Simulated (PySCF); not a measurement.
# Run report: C₄H₆F₄O, NMR shielding calculation

The run: NMR shielding calculation of C₄H₆F₄O. Method and program: GIAO wB97X/pcSseg-1 NMR shielding, non-relativistic, gas phase (PySCF 2.14.0).

The geometry comes from this level: GFN2-xTB. It belongs to a series of runs on one base structure; here: wB97X/pcSseg-1; conv 1e-11. Figures and captions count atoms from 1; the log counts them from 0 in places.

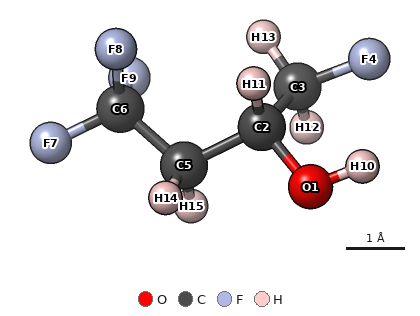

The structure as given in the input (ball-and-stick view, seen at a tilt; atoms are numbered from 1 in the order of the input). Bond lengths as drawn: C–C 1.51 to 1.53 Å, C–F 1.34 to 1.38 Å, C–H 1.09 to 1.10 Å, C–O 1.41 Å and H–O 0.97 Å.

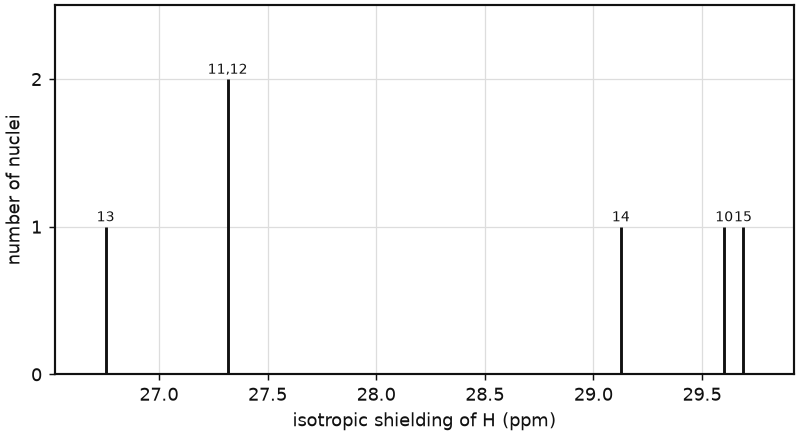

Isotropic shieldings of the hydrogen nuclei in this fixed geometry, labelled by atom number; shielding grows to the right, so chemical shift grows to the left. The least shielded is H13 (26.8 ppm), the most shielded H15 (29.7 ppm).

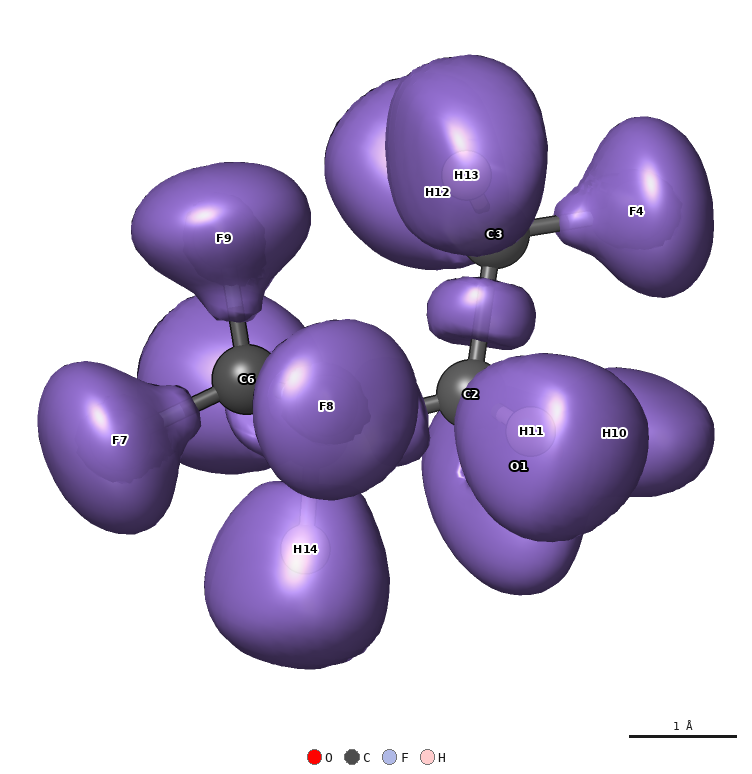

Isosurface of the electron localisation function at 0.75 (purple), seen at a tilt. Only the valence region is drawn (cores and ρ < 0.01 e/Å³ removed). Values along the shortest contacts: C–O (1.41 Å): the ELF peaks at about 0.90 between the atoms (a polar covalent bond).

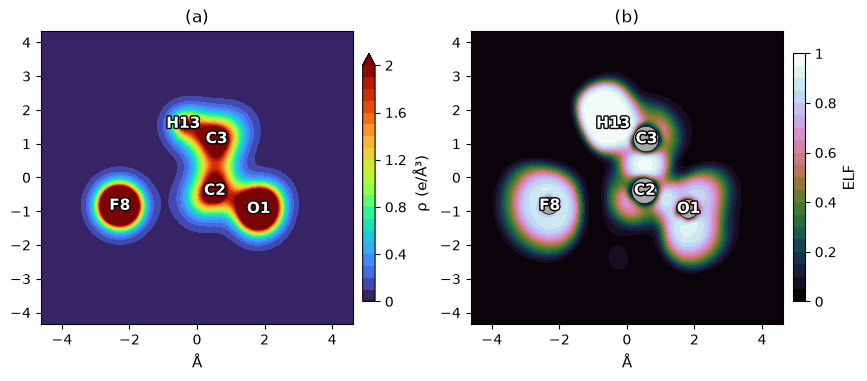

(a) total electron density; (b) ELF on the plane of atoms O1, C2 and C3. Grey discs, where drawn, cover atomic cores. C–H (1.09 Å): ρ at the midpoint is about 2.1 e/Å³; the ELF climbs to about 1 towards the hydrogen, as it does in any bond to H (a covalent bond by its length).

These pictures come from the run below.

## The input
```
{"job": {"kind": "nmr", "xc": "wB97X", "basis": "pcSseg-1", "pop": true, "scf": {"conv": 1e-11}}, "charge": 0, "multiplicity": 1}
O     -1.738682    -1.084353    -0.361576
C     -0.617049    -0.239042    -0.418998
C     -0.993409     1.183548     0.015898
F     -2.007167     1.624514    -0.802184
C      0.435564    -0.870981     0.499819
C      1.784797    -0.187836     0.448803
F      2.733219    -0.927491     1.038154
F      2.203392     0.047247    -0.802805
F      1.791721     1.001367     1.076053
H     -2.472120    -0.652847    -0.818078
H     -0.227956    -0.196043    -1.449986
H     -1.383218     1.195564     1.038170
H     -0.165341     1.886912    -0.093154
H      0.570762    -1.909428     0.191058
H      0.081073    -0.863141     1.532018
```

The first line tells a small driver script what to run in PySCF; the rest is the geometry in Å.

Launch command:
```bash
OMP_NUM_THREADS=1 python <driver script> task.json out
```

## What the program printed
```
final grid: 134688 points
cycle   1  E = -630.1823163638  dE =  1.602e+00  |g| = 1.236e+00  |ddm| = 3.199e+00
cycle   2  E = -630.1694789392  dE =  1.284e-02  |g| = 1.385e+00  |ddm| = 1.437e+00
cycle   3  E = -630.4537540324  dE = -2.843e-01  |g| = 6.304e-02  |ddm| = 7.593e-01
cycle   4  E = -630.4544981110  dE = -7.441e-04  |g| = 2.527e-02  |ddm| = 5.347e-02
cycle   5  E = -630.4546248240  dE = -1.267e-04  |g| = 7.580e-03  |ddm| = 2.635e-02
cycle   6  E = -630.4546354537  dE = -1.063e-05  |g| = 2.535e-03  |ddm| = 6.144e-03
cycle   7  E = -630.4546365108  dE = -1.057e-06  |g| = 6.616e-04  |ddm| = 2.208e-03
cycle   8  E = -630.4546366192  dE = -1.084e-07  |g| = 1.542e-04  |ddm| = 8.261e-04
cycle   9  E = -630.4546366258  dE = -6.557e-09  |g| = 4.558e-05  |ddm| = 2.021e-04
cycle  10  E = -630.4546366263  dE = -5.821e-10  |g| = 1.582e-05  |ddm| = 7.154e-05
cycle  11  E = -630.4546366264  dE = -3.729e-11  |g| = 7.236e-06  |ddm| = 1.495e-05
cycle  12  E = -630.4546366264  dE = -1.410e-11  |g| = 1.116e-06  |ddm| = 8.486e-06
cycle  13  E = -630.4546366264  dE =  6.821e-13  |g| = 3.168e-07  |ddm| = 2.159e-06
converged SCF energy = -630.4546366264

GIAO shielding tensors (ppm)
atom      isotropic    diamagn.    paramagn.     s11        s22        s33       span
  0 O      301.907     388.415     -86.507    275.001    302.270    328.450     53.449
  1 C      120.444     244.047    -123.604    103.050    110.676    147.605     44.555
  2 C       98.868     245.296    -146.429     66.944     83.116    146.543     79.598
  3 F      438.810     471.044     -32.234    394.362    447.219    474.850     80.488
  4 C      148.240     251.188    -102.947    125.525    144.524    174.673     49.149
  5 C       55.660     242.663    -187.003     52.957     54.211     59.813      6.856
  6 F      251.456     469.973    -218.518    163.483    246.447    344.437    180.955
  7 F      263.876     475.660    -211.784    173.149    273.915    344.564    171.415
  8 F      253.086     475.798    -222.712    163.936    250.463    344.858    180.922
  9 H       29.602      31.415      -1.812     19.204     27.348     42.254     23.050
 10 H       27.314      31.189      -3.875     23.380     27.074     31.487      8.106
 11 H       27.319      29.810      -2.491     22.703     28.349     30.903      8.199
 12 H       26.755      30.359      -3.605     21.285     27.659     31.320     10.036
 13 H       29.126      29.739      -0.613     24.594     29.332     33.454      8.860
 14 H       29.689      30.484      -0.795     26.376     29.381     33.309      6.933
```

## Summary

```csv
quantity,value
outcome,converged
total energy,−630.454637 hartree
HOMO,−10.91 eV
LUMO,3.63 eV
dipole moment,0.86 D
"isotropic shielding, O",301.9 ppm
"isotropic shielding, C",55.7 to 148.2 ppm
"isotropic shielding, F",251.5 to 438.8 ppm
"isotropic shielding, H",26.8 to 29.7 ppm
hardware,"1 CPU thread, shared host"
wall time,39 s
peak memory,0.85 GiB
```

Settings chosen away from the usual ones: wB97X/pcSseg-1; conv 1e-11.

Hardware: one thread of Arm Neoverse V2. The machine was shared with other jobs.
